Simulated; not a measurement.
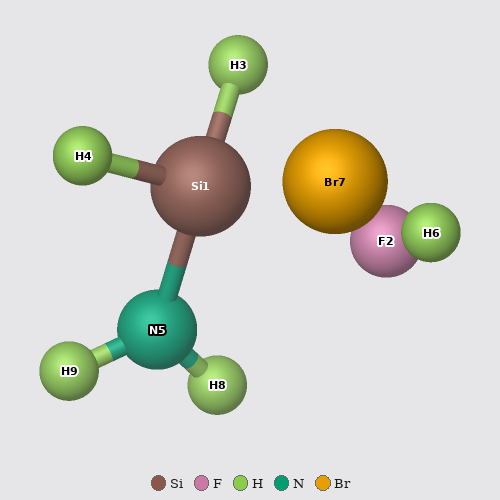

The system is the reacting system BrFH5NSi (fragments FH₄NSi + BrH where the first distance is long, BrH₄NSi + FH where the second is long); the picture shows the reference structure. 
- The first coordinate is: distance F2–H6 (bond that forms); the second: distance H6–Br7 (bond that breaks).
- Relaxed at each point: all other coordinates.
- Grid: 12 × 12 points.
- Points are written as (first, second).
- Energies: kJ/mol, counted from the lowest grid point.
- Energies and slopes of some neighbouring points disagree (a jump in structure or state, or too coarse a mesh). The reference is spin-restricted, so regions where a bond is pulled apart into radicals lie too high.
- Computed with RHF/def2-SVP.

Its coordinates:

```xyz
9

Si   -0.5872    0.2154   -0.1123
F     0.7618   -0.9731   -0.9989
H    -1.4951   -0.3502   -1.1094
H    -1.2082    1.4511    0.3967
N    -0.1042   -0.5510    1.3111
H     1.3871   -0.1185   -1.5558
Br    1.0752    1.8423   -1.4862
H     0.4406   -1.3880    1.3531
H    -0.2697   -0.1281    2.2018
```

Range: distance F2–H6 (bond that forms) from 0.819 to 2.619 Å; distance H6–Br7 (bond that breaks) from 1.359 to 2.859 Å.

Question: What will the energy surface look like?

Answer: The lowest grid point is at (2.220 Å, 1.434 Å). Some other grid points that lie below all their computed neighbours, which need not make them true minima: (0.909 Å, 2.691 Å) (44 kJ/mol higher). The highest grid point, (2.619 Å, 2.859 Å), lies 527 kJ/mol above the lowest.

| second ↓, first → | 0.819 | 0.909 | 1.033 | 1.174 | 1.327 | 1.491 | 1.663 | 1.842 | 2.028 | 2.220 | 2.417 | 2.619 |
| --- | --- | --- | --- | --- | --- | --- | --- | --- | --- | --- | --- | --- |
| 2.859 | 75 | 44 | 85 | 178 | 293 | 412 | 524 | 505 | 515 | 521 | 524 | 527 |
| 2.691 | 75 | 44 | 83 | 175 | 289 | 406 | 442 | 458 | 467 | 473 | 476 | 479 |
| 2.526 | 76 | 44 | 82 | 172 | 284 | 398 | 393 | 407 | 415 | 419 | 423 | 425 |
| 2.366 | 79 | 46 | 82 | 170 | 278 | 388 | 340 | 351 | 357 | 362 | 365 | 367 |
| 2.212 | 87 | 52 | 84 | 168 | 271 | 375 | 283 | 291 | 296 | 300 | 303 | 305 |
| 2.062 | 100 | 62 | 90 | 168 | 264 | 360 | 223 | 229 | 232 | 235 | 238 | 240 |
| 1.919 | 123 | 80 | 101 | 171 | 257 | 344 | 163 | 166 | 169 | 171 | 173 | 175 |
| 1.783 | 159 | 110 | 121 | 179 | 254 | 327 | 107 | 107 | 108 | 110 | 111 | 113 |
| 1.655 | 214 | 155 | 154 | 197 | 257 | 66 | 59 | 55 | 55 | 56 | 58 | 59 |
| 1.537 | 293 | 221 | 203 | 228 | 60 | 37 | 25 | 19 | 17 | 17 | 19 | 21 |
| 1.434 | 395 | 308 | 269 | 274 | 62 | 29 | 12 | 3 | 0 | 0 | 1 | 3 |
| 1.359 | 496 | 394 | 338 | 325 | 79 | 40 | 18 | 8 | 4 | 3 | 4 | 6 |

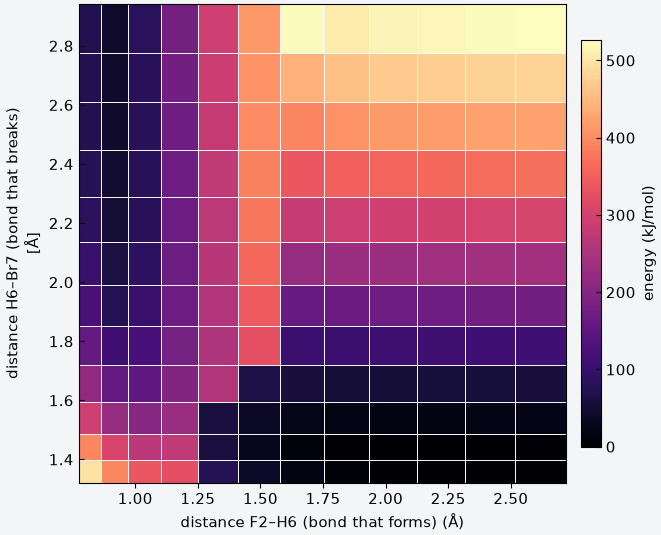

In the figure: one coloured cell a grid point.

The whole map (144 points run) took 26 min on 1 thread of AMD EPYC 9R14 (Zen 4) (shared host).
